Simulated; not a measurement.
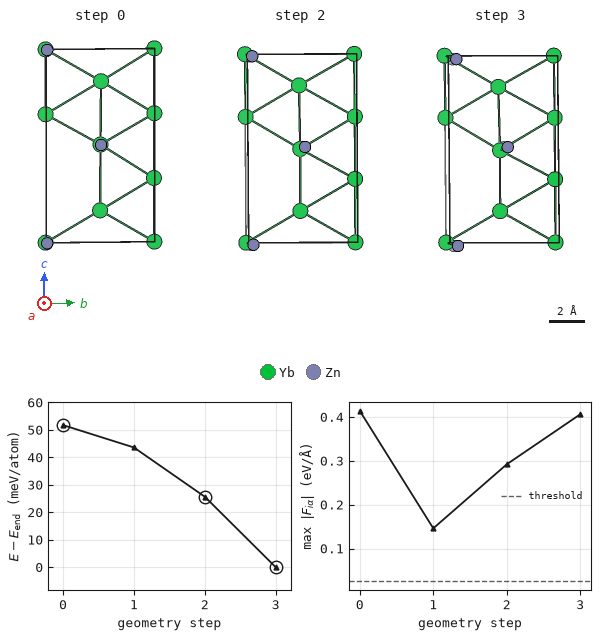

Frames of a relaxation of solid Yb$_{3}$Zn (a generated structure, set up in P1) (coarse preliminary run), marked on the history of the run. The picture is a ball-and-stick view of the cell of the calculation, seen along the a axis.

Computed with an electronic-structure code, DFT PBE, scalar-relativistic, plane waves, PAW. Settings: plane-wave cutoff 420 eV; k-point mesh 4 × 4 × 2; occupations gaussian; smearing width 0.2 eV; no spin polarisation; cell and atoms relaxed; force threshold 0.025 eV/Å; at most 60 steps.

Q: Describe the path.

A: The run was cut off at its time limit before the relaxation converged, so the last structure is only a point on the way. The energy falls by 51.8 meV per atom in 3 geometry steps. Largest force component: 0.41 eV/Å at the start, 0.41 eV/Å at the end. Pressure: −0.14 GPa at the start and −0.24 GPa at the end. A Zn atom moves most relative to the cell: 0.43 Å roughly along [0 3 −1]. By element the largest moves are Zn 0.43 Å, Yb 0.34 Å. The drawn cell changes as follows: a 5.767 → 5.783 Å (+0.3 %), b 6.265 → 6.311 Å (+0.7 %), c 11.119 → 10.749 Å (−3.3 %), α 89.4° → 90.5°, β 90.0° → 89.9°, γ 87.4° → 83.0°; the volume changes by −3.0 %. Near-neighbour distances that change, for instance: Yb–Yb 3.790 → 3.521 Å, Yb–Yb 3.754 → 3.549 Å, Yb–Yb 3.719 → 3.548 Å, Yb–Yb 3.733 → 3.581 Å. Bond angles that change, for instance: Yb–Zn–Yb 176.3° → 156.5°, Yb–Zn–Yb 178.5° → 164.9°, Yb–Yb–Yb 176.0° → 163.4°. The space group stays P1 (No. 1). From step 0 to 2: a Zn atom moves most (0.24 Å), volume −1.8 %, energy −26.1 meV per atom. From step 2 to 3: a Zn atom moves most (0.19 Å), volume −1.2 %, energy −25.7 meV per atom.

| step | E − E(0), meV/atom | largest force component, eV/Å | pressure, GPa | volume, Å³/atom |
| --- | --- | --- | --- | --- |
| 0 | 0.00 | 0.4140 | -0.14 | 50.165 |
| 1 | -8.15 | 0.1461 | -0.13 | 49.892 |
| 2 | -26.10 | 0.2922 | -0.14 | 49.243 |
| 3 | -51.77 | 0.4062 | -0.24 | 48.669 |

Limits of the set-up: 4f states are treated without a Hubbard U.

The PBE cell relaxation behind this (8 atoms in its input) was stopped at its time limit after 9.1 min of wall time on one thread of Intel Xeon at 2.7 GHz, with a peak memory of 0.95 GiB. Launch command: `dft run input.yaml --threads 1 --pin off --max-ram 2560MiB --backend cpu --events-out ev --progress --plain --runs-dir out`. The host was shared with other jobs. The program was a development build.
